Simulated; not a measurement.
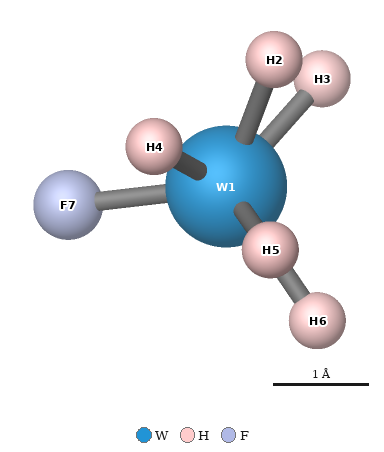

Fig. 1: The structure as given in the input (ball-and-stick view, seen at a tilt; atoms are numbered from 1 in the order of the input). Sticks mark near contacts. Bond lengths as drawn: F–W 1.85 Å and H–W 1.66 to 1.71 Å.

WH$_{5}$F: molecular dynamics (part 1 of 4)

The run: molecular dynamics of WH$_{5}$F. Method and program: RKS LDA/def2-SVPD.

It belongs to a series of runs on one base structure; here: dynamics from the highest image of the converged band. Figures and captions count atoms from 1; the log counts them from 0 in places.

The program's output:
```
Engine: dft, aarch64-unknown-linux-gnu
Functional definition: SPW92
  exchange = slater_x
  correlation = pw_c
821 factors; their error is unknown
mean field evaluation 1: about -4597.0739 eV, gradient 3.3e1 eV
mean field evaluation 2: about -4587.6447 eV, gradient 8.4e1 eV
mean field evaluation 4: about -4599.2484 eV, gradient 5.9e0 eV
mean field evaluation 8: about -4599.3365 eV, gradient 6.9e-2 eV
mean field evaluation 16: about -4599.3004 eV, gradient 4.1e-5 eV
mean field -4599.30040407 eV, -169.0211723318 hartree, gradient 4.1e-5 eV, S^2 0.000000; 0 other end points of the search recorded, 0 dependent functions left out
the calculation of the forces begins
reference -4599.30044743 eV, -169.0211739253 hartree; 14, 14 occupied and 84, 84 virtual orbitals, 821 factors
md step     0: t =     0.00 fs  T =   100.0 K  F+E_penalty+E_count = -4599.30040407 eV  E_kin = 0.064630 eV  conserved = -4599.23577407 eV  (28 SCF iters)
these checks for a lower state are left out or cut short: starts, cluster_reference, orbital_swaps, neighbouring_geometries, increment
821 factors; their error is unknown
mean field -4599.29892064 eV, -169.0211178168 hartree, gradient 2.3e-5 eV, S^2 0.000000; 0 other end points of the search recorded, 0 dependent functions left out
the calculation of the forces begins
reference -4599.29896400 eV, -169.0211194100 hartree; 14, 14 occupied and 84, 84 virtual orbitals, 821 factors
md step     1: t =     0.50 fs  T =    97.7 K  F+E_penalty+E_count = -4599.29892064 eV  E_kin = 0.063155 eV  conserved = -4599.23576614 eV  (33 SCF iters)
[... from here on the SCF iterations and repeated set-up lines of each step are left out, up to the last step ...]
md step     2: t =     1.00 fs  T =    91.2 K  F+E_penalty+E_count = -4599.29466167 eV  E_kin = 0.058928 eV  conserved = -4599.23573349 eV  (33 SCF iters)
md step     3: t =     1.50 fs  T =    81.2 K  F+E_penalty+E_count = -4599.28816339 eV  E_kin = 0.052484 eV  conserved = -4599.23567958 eV  (33 SCF iters)
md step     4: t =     2.00 fs  T =    69.1 K  F+E_penalty+E_count = -4599.28029453 eV  E_kin = 0.044683 eV  conserved = -4599.23561179 eV  (33 SCF iters)
md step     5: t =     2.50 fs  T =    56.6 K  F+E_penalty+E_count = -4599.27213815 eV  E_kin = 0.036598 eV  conserved = -4599.23554048 eV  (33 SCF iters)
md step     6: t =     3.00 fs  T =    45.4 K  F+E_penalty+E_count = -4599.26482781 eV  E_kin = 0.029350 eV  conserved = -4599.23547732 eV  (32 SCF iters)
md step     7: t =     3.50 fs  T =    37.0 K  F+E_penalty+E_count = -4599.25936430 eV  E_kin = 0.023931 eV  conserved = -4599.23543309 eV  (32 SCF iters)
md step     8: t =     4.00 fs  T =    32.5 K  F+E_penalty+E_count = -4599.25644754 eV  E_kin = 0.021032 eV  conserved = -4599.23541534 eV  (32 SCF iters)
md step     9: t =     4.50 fs  T =    32.4 K  F+E_penalty+E_count = -4599.25635901 eV  E_kin = 0.020932 eV  conserved = -4599.23542670 eV  (32 SCF iters)
md step    10: t =     5.00 fs  T =    36.3 K  F+E_penalty+E_count = -4599.25892041 eV  E_kin = 0.023456 eV  conserved = -4599.23546437 eV  (33 SCF iters)
md step    11: t =     5.50 fs  T =    43.3 K  F+E_penalty+E_count = -4599.26353710 eV  E_kin = 0.028016 eV  conserved = -4599.23552082 eV  (32 SCF iters)
md step    12: t =     6.00 fs  T =    52.2 K  F+E_penalty+E_count = -4599.26931513 eV  E_kin = 0.033730 eV  conserved = -4599.23558560 eV  (32 SCF iters)
md step    13: t =     6.50 fs  T =    61.2 K  F+E_penalty+E_count = -4599.27522424 eV  E_kin = 0.039577 eV  conserved = -4599.23564761 eV  (32 SCF iters)
md step    14: t =     7.00 fs  T =    69.0 K  F+E_penalty+E_count = -4599.28027203 eV  E_kin = 0.044575 eV  conserved = -4599.23569726 eV  (32 SCF iters)
md step    15: t =     7.50 fs  T =    74.2 K  F+E_penalty+E_count = -4599.28365643 eV  E_kin = 0.047929 eV  conserved = -4599.23572785 eV  (32 SCF iters)
md step    16: t =     8.00 fs  T =    76.0 K  F+E_penalty+E_count = -4599.28487343 eV  E_kin = 0.049137 eV  conserved = -4599.23573637 eV  (32 SCF iters)
md step    17: t =     8.50 fs  T =    74.3 K  F+E_penalty+E_count = -4599.28376914 eV  E_kin = 0.048046 eV  conserved = -4599.23572301 eV  (29 SCF iters)
md step    18: t =     9.00 fs  T =    69.4 K  F+E_penalty+E_count = -4599.28053800 eV  E_kin = 0.044847 eV  conserved = -4599.23569086 eV  (33 SCF iters)
md step    19: t =     9.50 fs  T =    61.9 K  F+E_penalty+E_count = -4599.27567539 eV  E_kin = 0.040030 eV  conserved = -4599.23564502 eV  (32 SCF iters)
md step    20: t =    10.00 fs  T =    53.1 K  F+E_penalty+E_count = -4599.26989777 eV  E_kin = 0.034306 eV  conserved = -4599.23559191 eV  (33 SCF iters)
md step    21: t =    10.50 fs  T =    44.1 K  F+E_penalty+E_count = -4599.26404262 eV  E_kin = 0.028504 eV  conserved = -4599.23553813 eV  (31 SCF iters)
md step    22: t =    11.00 fs  T =    36.3 K  F+E_penalty+E_count = -4599.25896158 eV  E_kin = 0.023471 eV  conserved = -4599.23549019 eV  (33 SCF iters)
md step    23: t =    11.50 fs  T =    30.9 K  F+E_penalty+E_count = -4599.25541573 eV  E_kin = 0.019962 eV  conserved = -4599.23545384 eV  (32 SCF iters)
md step    24: t =    12.00 fs  T =    28.7 K  F+E_penalty+E_count = -4599.25398291 eV  E_kin = 0.018549 eV  conserved = -4599.23543357 eV  (34 SCF iters)
md step    25: t =    12.50 fs  T =    30.3 K  F+E_penalty+E_count = -4599.25498527 eV  E_kin = 0.019553 eV  conserved = -4599.23543220 eV  (34 SCF iters)
md step    26: t =    13.00 fs  T =    35.6 K  F+E_penalty+E_count = -4599.25844451 eV  E_kin = 0.022994 eV  conserved = -4599.23545046 eV  (34 SCF iters)
md step    27: t =    13.50 fs  T =    44.2 K  F+E_penalty+E_count = -4599.26407079 eV  E_kin = 0.028584 eV  conserved = -4599.23548679 eV  (33 SCF iters)
md step    28: t =    14.00 fs  T =    55.3 K  F+E_penalty+E_count = -4599.27128850 eV  E_kin = 0.035751 eV  conserved = -4599.23553734 eV  (34 SCF iters)
md step    29: t =    14.50 fs  T =    67.6 K  F+E_penalty+E_count = -4599.27929849 eV  E_kin = 0.043702 eV  conserved = -4599.23559628 eV  (33 SCF iters)
md step    30: t =    15.00 fs  T =    79.7 K  F+E_penalty+E_count = -4599.28717173 eV  E_kin = 0.051515 eV  conserved = -4599.23565637 eV  (33 SCF iters)
md step    31: t =    15.50 fs  T =    90.1 K  F+E_penalty+E_count = -4599.29396525 eV  E_kin = 0.058256 eV  conserved = -4599.23570973 eV  (33 SCF iters)
md step    32: t =    16.00 fs  T =    97.6 K  F+E_penalty+E_count = -4599.29884718 eV  E_kin = 0.063098 eV  conserved = -4599.23574887 eV  (34 SCF iters)
md step    33: t =    16.50 fs  T =   101.3 K  F+E_penalty+E_count = -4599.30121510 eV  E_kin = 0.065447 eV  conserved = -4599.23576776 eV  (33 SCF iters)
md step    34: t =    17.00 fs  T =   100.6 K  F+E_penalty+E_count = -4599.30079046 eV  E_kin = 0.065028 eV  conserved = -4599.23576280 eV  (33 SCF iters)
md step    35: t =    17.50 fs  T =    95.8 K  F+E_penalty+E_count = -4599.29767293 eV  E_kin = 0.061939 eV  conserved = -4599.23573367 eV  (29 SCF iters)
md step    36: t =    18.00 fs  T =    87.7 K  F+E_penalty+E_count = -4599.29234192 eV  E_kin = 0.056658 eV  conserved = -4599.23568411 eV  (33 SCF iters)
md step    37: t =    18.50 fs  T =    77.3 K  F+E_penalty+E_count = -4599.28559795 eV  E_kin = 0.049977 eV  conserved = -4599.23562117 eV  (33 SCF iters)
md step    38: t =    19.00 fs  T =    66.4 K  F+E_penalty+E_count = -4599.27844878 eV  E_kin = 0.042894 eV  conserved = -4599.23555468 eV  (33 SCF iters)
md step    39: t =    19.50 fs  T =    56.4 K  F+E_penalty+E_count = -4599.27195355 eV  E_kin = 0.036458 eV  conserved = -4599.23549559 eV  (33 SCF iters)
md step    40: t =    20.00 fs  T =    48.9 K  F+E_penalty+E_count = -4599.26705088 eV  E_kin = 0.031597 eV  conserved = -4599.23545389 eV  (32 SCF iters)
md step    41: t =    20.50 fs  T =    44.8 K  F+E_penalty+E_count = -4599.26440249 eV  E_kin = 0.028966 eV  conserved = -4599.23543657 eV  (32 SCF iters)
md step    42: t =    21.00 fs  T =    44.6 K  F+E_penalty+E_count = -4599.26428384 eV  E_kin = 0.028838 eV  conserved = -4599.23544617 eV  (33 SCF iters)
md step    43: t =    21.50 fs  T =    48.1 K  F+E_penalty+E_count = -4599.26654461 eV  E_kin = 0.031064 eV  conserved = -4599.23548025 eV  (32 SCF iters)
md step    44: t =    22.00 fs  T =    54.3 K  F+E_penalty+E_count = -4599.27064649 eV  E_kin = 0.035114 eV  conserved = -4599.23553202 eV  (32 SCF iters)
md step    45: t =    22.50 fs  T =    62.2 K  F+E_penalty+E_count = -4599.27576869 eV  E_kin = 0.040177 eV  conserved = -4599.23559195 eV  (32 SCF iters)
md step    46: t =    23.00 fs  T =    70.1 K  F+E_penalty+E_count = -4599.28095683 eV  E_kin = 0.045307 eV  conserved = -4599.23564981 eV  (31 SCF iters)
md step    47: t =    23.50 fs  T =    76.7 K  F+E_penalty+E_count = -4599.28528379 eV  E_kin = 0.049587 eV  conserved = -4599.23569662 eV  (33 SCF iters)
md step    48: t =    24.00 fs  T =    80.9 K  F+E_penalty+E_count = -4599.28799239 eV  E_kin = 0.052266 eV  conserved = -4599.23572600 eV  (32 SCF iters)
md step    49: t =    24.50 fs  T =    81.8 K  F+E_penalty+E_count = -4599.28859810 eV  E_kin = 0.052863 eV  conserved = -4599.23573493 eV  (33 SCF iters)
md step    50: t =    25.00 fs  T =    79.2 K  F+E_penalty+E_count = -4599.28694058 eV  E_kin = 0.051217 eV  conserved = -4599.23572332 eV  (32 SCF iters)
md step    51: t =    25.50 fs  T =    73.5 K  F+E_penalty+E_count = -4599.28318572 eV  E_kin = 0.047492 eV  conserved = -4599.23569405 eV  (32 SCF iters)
md step    52: t =    26.00 fs  T =    65.2 K  F+E_penalty+E_count = -4599.27778379 eV  E_kin = 0.042132 eV  conserved = -4599.23565162 eV  (32 SCF iters)
md step    53: t =    26.50 fs  T =    55.4 K  F+E_penalty+E_count = -4599.27139753 eV  E_kin = 0.035796 eV  conserved = -4599.23560174 eV  (31 SCF iters)
md step    54: t =    27.00 fs  T =    45.3 K  F+E_penalty+E_count = -4599.26481105 eV  E_kin = 0.029260 eV  conserved = -4599.23555078 eV  (31 SCF iters)
md step    55: t =    27.50 fs  T =    36.1 K  F+E_penalty+E_count = -4599.25883041 eV  E_kin = 0.023326 eV  conserved = -4599.23550469 eV  (33 SCF iters)
md step    56: t =    28.00 fs  T =    29.0 K  F+E_penalty+E_count = -4599.25418661 eV  E_kin = 0.018718 eV  conserved = -4599.23546886 eV  (32 SCF iters)
md step    57: t =    28.50 fs  T =    24.8 K  F+E_penalty+E_count = -4599.25144845 eV  E_kin = 0.016001 eV  conserved = -4599.23544761 eV  (32 SCF iters)
md step    58: t =    29.00 fs  T =    24.0 K  F+E_penalty+E_count = -4599.25095345 eV  E_kin = 0.015510 eV  conserved = -4599.23544367 eV  (33 SCF iters)
md step    59: t =    29.50 fs  T =    26.8 K  F+E_penalty+E_count = -4599.25276419 eV  E_kin = 0.017306 eV  conserved = -4599.23545784 eV  (33 SCF iters)
md step    60: t =    30.00 fs  T =    32.8 K  F+E_penalty+E_count = -4599.25665597 eV  E_kin = 0.021167 eV  conserved = -4599.23548877 eV  (32 SCF iters)
md step    61: t =    30.50 fs  T =    41.2 K  F+E_penalty+E_count = -4599.26213926 eV  E_kin = 0.026606 eV  conserved = -4599.23553292 eV  (32 SCF iters)
md step    62: t =    31.00 fs  T =    51.0 K  F+E_penalty+E_count = -4599.26851656 eV  E_kin = 0.032932 eV  conserved = -4599.23558492 eV  (32 SCF iters)
md step    63: t =    31.50 fs  T =    60.9 K  F+E_penalty+E_count = -4599.27496863 eV  E_kin = 0.039331 eV  conserved = -4599.23563812 eV  (32 SCF iters)
md step    64: t =    32.00 fs  T =    69.6 K  F+E_penalty+E_count = -4599.28066038 eV  E_kin = 0.044975 eV  conserved = -4599.23568538 eV  (32 SCF iters)
md step    65: t =    32.50 fs  T =    76.0 K  F+E_penalty+E_count = -4599.28485339 eV  E_kin = 0.049133 eV  conserved = -4599.23572026 eV  (32 SCF iters)
md step    66: t =    33.00 fs  T =    79.3 K  F+E_penalty+E_count = -4599.28700898 eV  E_kin = 0.051271 eV  conserved = -4599.23573765 eV  (32 SCF iters)
md step    67: t =    33.50 fs  T =    79.1 K  F+E_penalty+E_count = -4599.28686789 eV  E_kin = 0.051133 eV  conserved = -4599.23573486 eV  (32 SCF iters)
md step    68: t =    34.00 fs  T =    75.5 K  F+E_penalty+E_count = -4599.28449230 eV  E_kin = 0.048780 eV  conserved = -4599.23571181 eV  (32 SCF iters)
md step    69: t =    34.50 fs  T =    69.0 K  F+E_penalty+E_count = -4599.28026349 eV  E_kin = 0.044592 eV  conserved = -4599.23567156 eV  (32 SCF iters)
md step    70: t =    35.00 fs  T =    60.7 K  F+E_penalty+E_count = -4599.27483156 eV  E_kin = 0.039211 eV  conserved = -4599.23562013 eV  (33 SCF iters)
md step    71: t =    35.50 fs  T =    51.8 K  F+E_penalty+E_count = -4599.26902167 eV  E_kin = 0.033456 eV  conserved = -4599.23556521 eV  (32 SCF iters)
md step    72: t =    36.00 fs  T =    43.6 K  F+E_penalty+E_count = -4599.26371038 eV  E_kin = 0.028195 eV  conserved = -4599.23551547 eV  (32 SCF iters)
md step    73: t =    36.50 fs  T =    37.5 K  F+E_penalty+E_count = -4599.25968891 eV  E_kin = 0.024210 eV  conserved = -4599.23547895 eV  (30 SCF iters)
md step    74: t =    37.00 fs  T =    34.2 K  F+E_penalty+E_count = -4599.25753635 eV  E_kin = 0.022075 eV  conserved = -4599.23546168 eV  (32 SCF iters)
md step    75: t =    37.50 fs  T =    34.1 K  F+E_penalty+E_count = -4599.25752563 eV  E_kin = 0.022059 eV  conserved = -4599.23546641 eV  (33 SCF iters)
md step    76: t =    38.00 fs  T =    37.3 K  F+E_penalty+E_count = -4599.25958057 eV  E_kin = 0.024089 eV  conserved = -4599.23549203 eV  (32 SCF iters)
md step    77: t =    38.50 fs  T =    43.0 K  F+E_penalty+E_count = -4599.26329334 eV  E_kin = 0.027760 eV  conserved = -4599.23553378 eV  (34 SCF iters)
md step    78: t =    39.00 fs  T =    50.2 K  F+E_penalty+E_count = -4599.26799934 eV  E_kin = 0.032415 eV  conserved = -4599.23558419 eV  (34 SCF iters)
md step    79: t =    39.50 fs  T =    57.7 K  F+E_penalty+E_count = -4599.27289397 eV  E_kin = 0.037259 eV  conserved = -4599.23563466 eV  (34 SCF iters)
md step    80: t =    40.00 fs  T =    64.2 K  F+E_penalty+E_count = -4599.27716771 eV  E_kin = 0.041491 eV  conserved = -4599.23567713 eV  (33 SCF iters)
md step    81: t =    40.50 fs  T =    68.7 K  F+E_penalty+E_count = -4599.28013333 eV  E_kin = 0.044428 eV  conserved = -4599.23570550 eV  (33 SCF iters)
md step    82: t =    41.00 fs  T =    70.6 K  F+E_penalty+E_count = -4599.28132380 eV  E_kin = 0.045607 eV  conserved = -4599.23571636 eV  (33 SCF iters)
md step    83: t =    41.50 fs  T =    69.4 K  F+E_penalty+E_count = -4599.28054776 eV  E_kin = 0.044838 eV  conserved = -4599.23570931 eV  (33 SCF iters)
md step    84: t =    42.00 fs  T =    65.3 K  F+E_penalty+E_count = -4599.27789933 eV  E_kin = 0.042213 eV  conserved = -4599.23568621 eV  (33 SCF iters)
md step    85: t =    42.50 fs  T =    58.9 K  F+E_penalty+E_count = -4599.27372846 eV  E_kin = 0.038077 eV  conserved = -4599.23565112 eV  (34 SCF iters)
md step    86: t =    43.00 fs  T =    51.0 K  F+E_penalty+E_count = -4599.26857989 eV  E_kin = 0.032971 eV  conserved = -4599.23560893 eV  (32 SCF iters)
md step    87: t =    43.50 fs  T =    42.6 K  F+E_penalty+E_count = -4599.26311433 eV  E_kin = 0.027549 eV  conserved = -4599.23556505 eV  (32 SCF iters)
md step    88: t =    44.00 fs  T =    34.8 K  F+E_penalty+E_count = -4599.25802175 eV  E_kin = 0.022497 eV  conserved = -4599.23552497 eV  (32 SCF iters)
md step    89: t =    44.50 fs  T =    28.5 K  F+E_penalty+E_count = -4599.25393586 eV  E_kin = 0.018443 eV  conserved = -4599.23549329 eV  (32 SCF iters)
md step    90: t =    45.00 fs  T =    24.6 K  F+E_penalty+E_count = -4599.25135904 eV  E_kin = 0.015885 eV  conserved = -4599.23547365 eV  (33 SCF iters)
md step    91: t =    45.50 fs  T =    23.4 K  F+E_penalty+E_count = -4599.25060362 eV  E_kin = 0.015135 eV  conserved = -4599.23546832 eV  (32 SCF iters)
md step    92: t =    46.00 fs  T =    25.2 K  F+E_penalty+E_count = -4599.25175568 eV  E_kin = 0.016278 eV  conserved = -4599.23547787 eV  (30 SCF iters)
md step    93: t =    46.50 fs  T =    29.7 K  F+E_penalty+E_count = -4599.25466608 eV  E_kin = 0.019165 eV  conserved = -4599.23550104 eV  (33 SCF iters)
md step    94: t =    47.00 fs  T =    36.3 K  F+E_penalty+E_count = -4599.25897076 eV  E_kin = 0.023436 eV  conserved = -4599.23553481 eV  (32 SCF iters)
md step    95: t =    47.50 fs  T =    44.2 K  F+E_penalty+E_count = -4599.26413900 eV  E_kin = 0.028564 eV  conserved = -4599.23557474 eV  (32 SCF iters)
md step    96: t =    48.00 fs  T =    52.5 K  F+E_penalty+E_count = -4599.26954408 eV  E_kin = 0.033929 eV  conserved = -4599.23561554 eV  (33 SCF iters)
md step    97: t =    48.50 fs  T =    60.2 K  F+E_penalty+E_count = -4599.27454696 eV  E_kin = 0.038895 eV  conserved = -4599.23565180 eV  (32 SCF iters)
md step    98: t =    49.00 fs  T =    66.4 K  F+E_penalty+E_count = -4599.27858121 eV  E_kin = 0.042902 eV  conserved = -4599.23567900 eV  (32 SCF iters)
md step    99: t =    49.50 fs  T =    70.5 K  F+E_penalty+E_count = -4599.28122624 eV  E_kin = 0.045532 eV  conserved = -4599.23569388 eV  (32 SCF iters)
md step   100: t =    50.00 fs  T =    72.0 K  F+E_penalty+E_count = -4599.28225920 eV  E_kin = 0.046565 eV  conserved = -4599.23569469 eV  (32 SCF iters)
md step   101: t =    50.50 fs  T =    71.2 K  F+E_penalty+E_count = -4599.28167985 eV  E_kin = 0.045998 eV  conserved = -4599.23568182 eV  (32 SCF iters)
md step   102: t =    51.00 fs  T =    68.2 K  F+E_penalty+E_count = -4599.27970507 eV  E_kin = 0.044048 eV  conserved = -4599.23565718 eV  (32 SCF iters)
md step   103: t =    51.50 fs  T =    63.6 K  F+E_penalty+E_count = -4599.27673704 eV  E_kin = 0.041113 eV  conserved = -4599.23562429 eV  (32 SCF iters)
md step   104: t =    52.00 fs  T =    58.4 K  F+E_penalty+E_count = -4599.27330799 eV  E_kin = 0.037720 eV  conserved = -4599.23558752 eV  (32 SCF iters)
md step   105: t =    52.50 fs  T =    53.3 K  F+E_penalty+E_count = -4599.27000907 eV  E_kin = 0.034457 eV  conserved = -4599.23555191 eV  (32 SCF iters)
md step   106: t =    53.00 fs  T =    49.3 K  F+E_penalty+E_count = -4599.26740928 eV  E_kin = 0.031887 eV  conserved = -4599.23552263 eV  (33 SCF iters)
md step   107: t =    53.50 fs  T =    47.1 K  F+E_penalty+E_count = -4599.26597338 eV  E_kin = 0.030469 eV  conserved = -4599.23550426 eV  (32 SCF iters)
md step   108: t =    54.00 fs  T =    47.2 K  F+E_penalty+E_count = -4599.26599002 eV  E_kin = 0.030490 eV  conserved = -4599.23549998 eV  (32 SCF iters)
md step   109: t =    54.50 fs  T =    49.5 K  F+E_penalty+E_count = -4599.26752240 eV  E_kin = 0.032012 eV  conserved = -4599.23551082 eV  (32 SCF iters)
md step   110: t =    55.00 fs  T =    53.9 K  F+E_penalty+E_count = -4599.27039330 eV  E_kin = 0.034858 eV  conserved = -4599.23553523 eV  (31 SCF iters)
md step   111: t =    55.50 fs  T =    59.8 K  F+E_penalty+E_count = -4599.27421024 eV  E_kin = 0.038641 eV  conserved = -4599.23556919 eV  (29 SCF iters)
md step   112: t =    56.00 fs  T =    66.3 K  F+E_penalty+E_count = -4599.27842863 eV  E_kin = 0.042822 eV  conserved = -4599.23560702 eV  (33 SCF iters)
md step   113: t =    56.50 fs  T =    72.4 K  F+E_penalty+E_count = -4599.28244113 eV  E_kin = 0.046799 eV  conserved = -4599.23564249 eV  (33 SCF iters)
md step   114: t =    57.00 fs  T =    77.4 K  F+E_penalty+E_count = -4599.28567546 eV  E_kin = 0.050005 eV  conserved = -4599.23567008 eV  (33 SCF iters)
```

Run time: the LDA/def2-SVPD dynamics run behind this (7 atoms in its input) needed 3.4 min of wall time on 2 threads of Arm Neoverse V1, with a peak memory of 0.15 GiB. The command was `dft run input.yaml --threads 2 --pin off --max-ram 3072MiB --backend cpu --events-out ev --progress --plain --runs-dir out`. The host was shared with other jobs. The program was a development build.
